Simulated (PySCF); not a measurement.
# CH3O···C3H3: magnetic exchange

Aim: compute the magnetic exchange of CH3O···C3H3.

Programs: PySCF 2.14.0, with routines of our own; each step states its level. All values are computed. Atoms count from 0.

## (1) The system as given

11 atoms, charge 0, high-spin multiplicity 3; geometry from: GFN2-xTB fragments, placed rigidly.

The system (radical pair): CH3O···C3H3. The radical centres are 2.38 Å apart, edge to face; the spin sites are atoms 0, 1, 2, 3, 4 (1 unpaired) and atoms 5, 6, 7, 8, 9, 10 (1 unpaired).

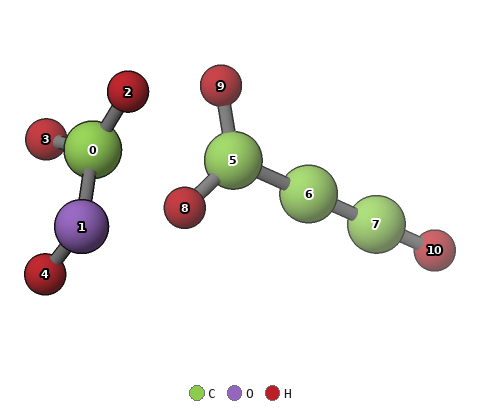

The starting geometry (carbon green, oxygen purple, hydrogen red).

## (2) Magnetic exchange: CASSCF and SC-NEVPT2/def2-SVP (2,2)

The job: settings as JSON, then the geometry in Å.

```
{"job": {"kind": "cas", "basis": "def2-SVP", "active": "magnetic", "zfs": true}, "charge": 0, "high_spin_multiplicity": 3, "spin_sites": [[[0, 1, 2, 3, 4], 1], [[5, 6, 7, 8, 9, 10], 1]]}
C     -0.181100    -0.005600    -1.782200
O     -1.419900     0.547400    -1.932900
H      0.624900     0.686400    -1.915300
H     -0.041300    -1.059900    -1.931500
H     -2.096400    -0.134800    -1.872300
C      0.518900    -0.005600     0.497800
C      0.519500    -0.006000     1.849600
C      0.519100    -0.005600     3.069000
H     -0.406200    -0.005500    -0.049500
H      1.443700    -0.005500    -0.049900
H      0.518700    -0.005400     4.117200
```

Method: CASSCF and SC-NEVPT2/def2-SVP spin states, gas phase.

Command:

```console
OMP_NUM_THREADS=1 python exch_run.py task.json out
```

The driver reads the jobs from task.json and runs them one after another.

Log:

```text
start orbitals: natural orbitals of the high-spin HF determinant (converged)
active space: 2 electrons in 2 orbitals, 18 closed; orbitals optimised for multiplicities 3 1
macro   0  E = -229.4213690374  dE =  0.000e+00  |g| = 7.888e-02
macro   1  E = -229.4231811477  dE = -1.812e-03  |g| = 3.400e-02
macro   2  E = -229.4241093568  dE = -9.282e-04  |g| = 2.931e-02
macro   3  E = -229.4247054160  dE = -5.961e-04  |g| = 3.204e-02
macro   4  E = -229.4251143584  dE = -4.089e-04  |g| = 2.109e-02
macro   5  E = -229.4252361171  dE = -1.218e-04  |g| = 8.236e-03
macro   6  E = -229.4252549335  dE = -1.882e-05  |g| = 5.532e-03
macro   7  E = -229.4252588983  dE = -3.965e-06  |g| = 2.481e-03
macro   8  E = -229.4252605020  dE = -1.604e-06  |g| = 1.297e-03
macro   9  E = -229.4252608805  dE = -3.785e-07  |g| = 3.767e-04
macro  10  E = -229.4252609013  dE = -2.079e-08  |g| = 1.501e-04
CASSCF converged, mean energy = -229.4252609013
2S+1 = 3  root 0  E(CAS) = -229.42717360  E(NEVPT2) = -230.12572655  occupations 1.000 1.000
2S+1 = 1  root 0  E(CAS) = -229.42334821  E(NEVPT2) = -230.12209628  occupations 1.038 0.962
2S+1 = 1  root 1  E(CAS) = -229.21247117  E(NEVPT2) = -230.08252303  occupations 2.000 0.000
2S+1 = 1  root 2  E(CAS) = -229.07888555  E(NEVPT2) = -229.96121082  occupations 2.000 0.000
D(spin-spin) = -0.1286 cm-1, E/D = 0.171
D(spin-orbit) = 0.0009 cm-1, D(total) = -0.1284 cm-1, E/D = 0.173
```

Run time: 3.5 s. Hardware: 1 thread of Arm Neoverse V1, shared host; peak memory 0.25 GiB.

Key values:

| quantity | value |
| --- | --- |
| J (CASSCF) | 420 cm⁻¹ |
| J (NEVPT2) | 398 cm⁻¹ |
| low less high spin (NEVPT2) | 2.3 kcal/mol |
| diradical index y0 | 0.96 |
| zero-field D | -0.128 cm⁻¹ |

Mulliken spin populations of the high-spin state:

```csv
atom,value (e)
C0,0.90
O1,0.06
H2,0.01
H3,0.01
H4,0.00
C5,0.82
C6,0.01
C7,0.19
H8,-0.01
H9,0.01
H10,0.00
```

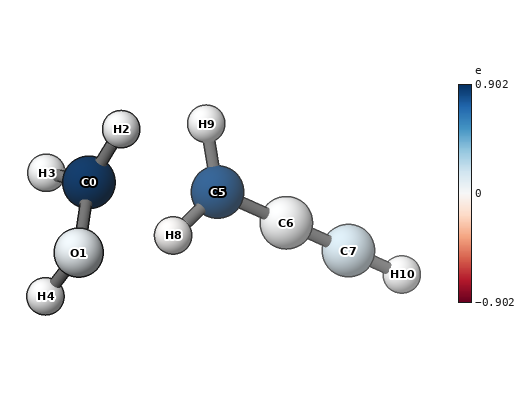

Mulliken spin populations of the high-spin state, as colours on the atoms.

## (3) Magnetic exchange: HF/def2-SVP

Settings changed since step 2:

```diff
@@ -1,2 +1,2 @@
-{"job": {"kind": "cas", "basis": "def2-SVP", "active": "magnetic", "zfs": true}, "charge": 0, "high_spin_multiplicity": 3, "spin_sites": [[[0, 1, 2, 3, 4], 1], [[5, 6, 7, 8, 9, 10], 1]]}
+{"job": {"kind": "bs", "xc": "HF", "basis": "def2-SVP", "rks": true}, "charge": 0, "high_spin_multiplicity": 3, "spin_sites": [[[0, 1, 2, 3, 4], 1], [[5, 6, 7, 8, 9, 10], 1]]}
 C     -0.181100    -0.005600    -1.782200
```

Method: HF/def2-SVP high-spin, broken-symmetry and restricted single points, gas phase.

Log:

```text
high-spin state, multiplicity 3
final grid: 88272 points
cycle   1  E = -229.3299329828  dE =  8.082e-01  |g| = 3.918e-01  |ddm| = 2.493e+00
cycle   2  E = -229.4221222101  dE = -9.219e-02  |g| = 1.817e-01  |ddm| = 6.239e-01
cycle   3  E = -229.4399794974  dE = -1.786e-02  |g| = 7.181e-02  |ddm| = 2.129e-01
cycle   4  E = -229.4457090987  dE = -5.730e-03  |g| = 2.932e-02  |ddm| = 1.401e-01
cycle   5  E = -229.4474062098  dE = -1.697e-03  |g| = 1.841e-02  |ddm| = 6.741e-02
cycle   6  E = -229.4483716672  dE = -9.655e-04  |g| = 1.153e-02  |ddm| = 5.525e-02
cycle   7  E = -229.4487806422  dE = -4.090e-04  |g| = 8.619e-03  |ddm| = 3.158e-02
cycle   8  E = -229.4491282281  dE = -3.476e-04  |g| = 6.842e-03  |ddm| = 3.186e-02
cycle   9  E = -229.4495054125  dE = -3.772e-04  |g| = 4.227e-03  |ddm| = 4.844e-02
cycle  10  E = -229.4496718732  dE = -1.665e-04  |g| = 1.743e-03  |ddm| = 4.346e-02
cycle  11  E = -229.4496884878  dE = -1.661e-05  |g| = 7.043e-04  |ddm| = 1.283e-02
cycle  12  E = -229.4496902041  dE = -1.716e-06  |g| = 3.493e-04  |ddm| = 3.182e-03
cycle  13  E = -229.4496906144  dE = -4.103e-07  |g| = 1.889e-04  |ddm| = 1.406e-03
cycle  14  E = -229.4496907217  dE = -1.074e-07  |g| = 9.800e-05  |ddm| = 5.873e-04
cycle  15  E = -229.4496907495  dE = -2.774e-08  |g| = 4.751e-05  |ddm| = 3.087e-04
cycle  16  E = -229.4496907559  dE = -6.397e-09  |g| = 2.251e-05  |ddm| = 1.561e-04
converged SCF energy = -229.4496907559

broken-symmetry state, M_S = 0, start: spins of the second site flipped
final grid: 88272 points
cycle   1  E = -229.4366180693  dE = -1.528e-02  |g| = 5.436e-02  |ddm| = 2.041e-01
cycle   2  E = -229.4411210331  dE = -4.503e-03  |g| = 3.440e-02  |ddm| = 9.494e-02
cycle   3  E = -229.4443886265  dE = -3.268e-03  |g| = 1.650e-02  |ddm| = 1.094e-01
cycle   4  E = -229.4453417088  dE = -9.531e-04  |g| = 1.091e-02  |ddm| = 5.445e-02
cycle   5  E = -229.4457515358  dE = -4.098e-04  |g| = 8.635e-03  |ddm| = 3.088e-02
cycle   6  E = -229.4461607021  dE = -4.092e-04  |g| = 6.718e-03  |ddm| = 3.744e-02
cycle   7  E = -229.4465793893  dE = -4.187e-04  |g| = 3.785e-03  |ddm| = 5.949e-02
cycle   8  E = -229.4466984631  dE = -1.191e-04  |g| = 1.927e-03  |ddm| = 3.411e-02
cycle   9  E = -229.4467178449  dE = -1.938e-05  |g| = 1.135e-03  |ddm| = 1.120e-02
cycle  10  E = -229.4467234074  dE = -5.563e-06  |g| = 5.896e-04  |ddm| = 5.508e-03
cycle  11  E = -229.4467250234  dE = -1.616e-06  |g| = 1.948e-04  |ddm| = 3.523e-03
cycle  12  E = -229.4467251276  dE = -1.042e-07  |g| = 9.436e-05  |ddm| = 6.505e-04
cycle  13  E = -229.4467251468  dE = -1.919e-08  |g| = 4.238e-05  |ddm| = 3.136e-04
cycle  14  E = -229.4467251502  dE = -3.375e-09  |g| = 1.952e-05  |ddm| = 1.382e-04
converged SCF energy = -229.4467251502

<S^2> high spin = 2.2247, broken symmetry = 1.2095
E(HS) - E(BS) = -650.88 cm-1
J_noodleman = 650.88 cm-1
J_unprojected = 325.44 cm-1
J_yamaguchi = 641.12 cm-1

restricted closed-shell singlet
final grid: 88272 points
cycle   1  E = -229.1953376093  dE =  2.576e-02  |g| = 6.787e-01  |ddm| = 1.796e+00
cycle   2  E = -229.2489658601  dE = -5.363e-02  |g| = 5.425e-01  |ddm| = 1.462e+00
cycle   3  E = -229.3327951845  dE = -8.383e-02  |g| = 5.757e-02  |ddm| = 5.810e-01
cycle   4  E = -229.3349668503  dE = -2.172e-03  |g| = 2.017e-02  |ddm| = 1.226e-01
cycle   5  E = -229.3355751630  dE = -6.083e-04  |g| = 1.295e-02  |ddm| = 7.934e-02
cycle   6  E = -229.3358345296  dE = -2.594e-04  |g| = 1.009e-02  |ddm| = 5.363e-02
cycle   7  E = -229.3360259645  dE = -1.914e-04  |g| = 7.788e-03  |ddm| = 5.262e-02
cycle   8  E = -229.3362075665  dE = -1.816e-04  |g| = 4.837e-03  |ddm| = 6.643e-02
cycle   9  E = -229.3363258683  dE = -1.183e-04  |g| = 2.181e-03  |ddm| = 7.062e-02
cycle  10  E = -229.3363622516  dE = -3.638e-05  |g| = 1.542e-03  |ddm| = 3.941e-02
cycle  11  E = -229.3363753681  dE = -1.312e-05  |g| = 8.624e-04  |ddm| = 2.596e-02
cycle  12  E = -229.3363795888  dE = -4.221e-06  |g| = 4.949e-04  |ddm| = 2.272e-02
cycle  13  E = -229.3363799561  dE = -3.673e-07  |g| = 3.104e-04  |ddm| = 2.970e-03
cycle  14  E = -229.3363799956  dE = -3.955e-08  |g| = 6.777e-05  |ddm| = 1.793e-03
cycle  15  E = -229.3363800049  dE = -9.260e-09  |g| = 2.947e-05  |ddm| = 6.670e-04
converged SCF energy = -229.3363800049
```

It took 2.3 s on 1 thread of Arm Neoverse V1, shared host; peak memory 0.25 GiB.

The high-spin determinant is itself spin-contaminated (⟨S²⟩ 2.22 against 2.00), which the projection doesn't allow for.

Key values:

```
                                                                           quantity          value
                                                                      J (Yamaguchi)       641 cm⁻¹
                                                      low less high spin, projected   4.1 kcal/mol
closed shell less high spin (no spin gap: the broken-symmetry state lies far lower)  71.1 kcal/mol
```

[end of part 1 of 2]
